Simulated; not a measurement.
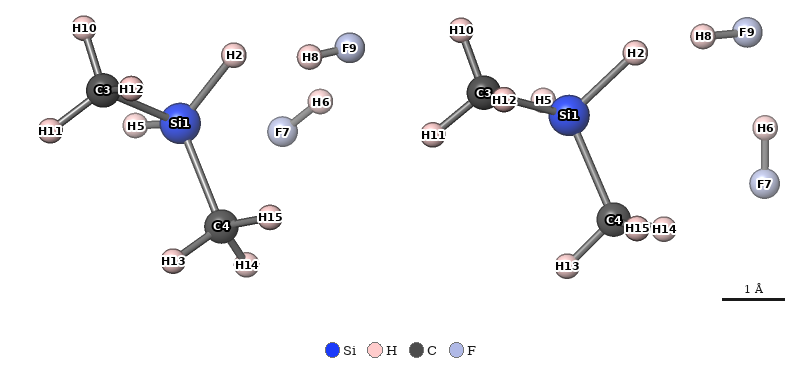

Two geometries of C2H10F2Si (started from a transition state, displaced along its imaginary mode), drawn at one scale. One is the start of a relaxation, the other its converged end. The picture is a ball-and-stick view, seen at a tilt.

Method: RKS PBE0-D4/def2-TZVP. Set-up: force threshold 0.005 eV/Å; at most 200 steps.

### Which of the two is the end point?

The right one is the relaxed one. The largest move after the best rigid fit is that of F7, 1.61 Å. Largest moves by element: F 1.61 Å, H 0.96 Å, C 0.46 Å, Si 0.45 Å. Among the contacts that change: Si1–F7 2.263 → 4.018 Å, H8–F9 0.748 → 0.942 Å, H6–F7 0.879 → 0.934 Å, Si1–H2 1.469 → 1.514 Å. Bond angles that change, for instance: H2–Si1–H5 122.8° → 105.5°, H2–Si1–C3 90.3° → 106.3°, C3–Si1–C4 107.6° → 113.9°. The energy falls by 2.945 eV in 42 accepted moves (51 points after the start). The largest force component goes from 16 to 0.0047 eV/Å. The line search rejected the trial steps at points 8, 17, 18, 21, 23, 32, 35, 39 and more of the run, counted from 0. The forces were under the threshold at step 24 (counted from 0), but the run went on from there.

A run of the PBE0-D4/def2-TZVP calculation behind this (15 atoms in its input) took 2.6 min on 8 threads of Arm Neoverse N1. Launch command: `dft run in.yaml --threads 8 --pin off --events-out ev --progress --plain --max-ram 19148MiB`. The host was shared, so the time is rough. The program was a development build.
